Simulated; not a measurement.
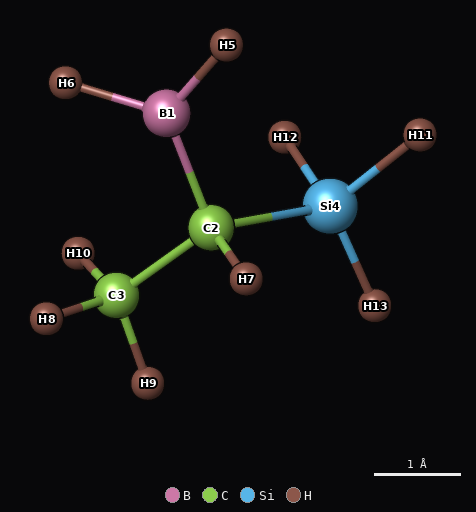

C₂H₉BSi (coarse preliminary run), before the relaxation. A ball-and-stick model, seen at a tilt.

The start comes from a force field.

Theory: RKS PBE-D4/def2-SVP.

Input file:
```yaml
crystal:
  periodic: [false, false, false]
  atoms:
    - {symbol: B, position_ang: [-0.768600, 1.099500, -0.888300]}
    - {symbol: C, position_ang: [0.326700, 0.217600, -0.289700]}
    - {symbol: C, position_ang: [0.656400, 0.650000, 1.120700]}
    - {symbol: Si, position_ang: [-0.168900, -1.553800, -0.315700]}
    - {symbol: H, position_ang: [-1.180200, 0.967100, -2.028600]}
    - {symbol: H, position_ang: [-1.297800, 2.031900, -0.263700]}
    - {symbol: H, position_ang: [1.258300, 0.309700, -0.927800]}
    - {symbol: H, position_ang: [1.089100, 1.716600, 1.133400]}
    - {symbol: H, position_ang: [1.507900, 0.022600, 1.573400]}
    - {symbol: H, position_ang: [-0.188900, 0.568600, 1.832700]}
    - {symbol: H, position_ang: [-0.564000, -1.963900, -1.671700]}
    - {symbol: H, position_ang: [-1.425200, -1.700000, 0.540600]}
    - {symbol: H, position_ang: [0.775500, -2.400700, 0.199500]}
basis:
  gaussian: {orbitals: def2-SVP}
hamiltonian: {xc: pbe, dispersion: d4}
relax: {f_tol: 0.03, max_steps: 200}
```

Command:
```bash
dft run in.yaml --threads 4 --pin off --events-out ev --progress --plain --max-ram 10444MiB
```

**Where does the relaxation end?**

After 16 geometry steps the energy has fallen by 12.0 kcal/mol. The largest force component goes from 3 to 0.018 eV/Å. The forces were under the threshold at step 11 (counted from 0), but the run went on from there. The largest move after the best rigid fit is that of H6, 0.62 Å. By element the largest moves are H 0.62 Å, C 0.22 Å, Si 0.18 Å, B 0.13 Å. Among the contacts that change: Si4–H13 1.369 → 1.506 Å, C2–Si4 1.840 → 1.943 Å, C3–H8 1.151 → 1.110 Å, Si4–H11 1.471 → 1.501 Å. Bond angles that change, for instance: B1–C2–Si4 110.9° → 96.0°, B1–C2–C3 110.9° → 119.9°, C2–Si4–H13 113.9° → 106.7°. Among other motions, groups turn about B1–C2 by about 20°, C2–Si4 by about 20°.

The structure at the end:

```xyz
13

B    -0.8664    1.0333   -0.8440
C     0.3859    0.3501   -0.2701
C     0.8656    0.6966    1.1464
Si   -0.3133   -1.4607   -0.3596
H    -1.1248    0.9524   -2.0338
H    -1.6730    1.5714   -0.1037
H     1.2168    0.2691   -1.0074
H     1.3068    1.7144    1.1686
H     1.6344   -0.0069    1.5280
H     0.0220    0.6969    1.8675
H    -0.2699   -1.9877   -1.7647
H    -1.7245   -1.5584    0.1585
H     0.5607   -2.3053    0.5290
```

The end point in the same view:

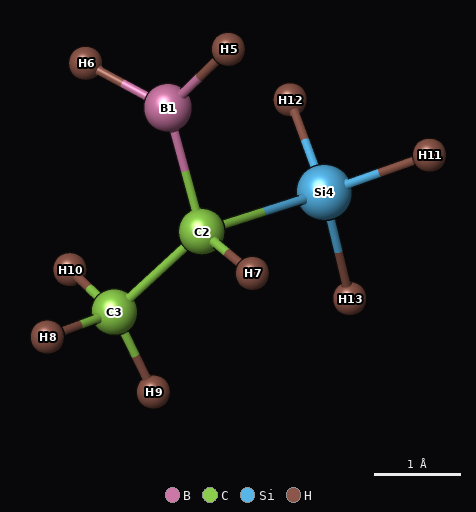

Cost: the run behind this (13 atoms in its input) needed 13 s on 4 threads of Intel Xeon Platinum 8581C. The host was shared, and the program was a development build.
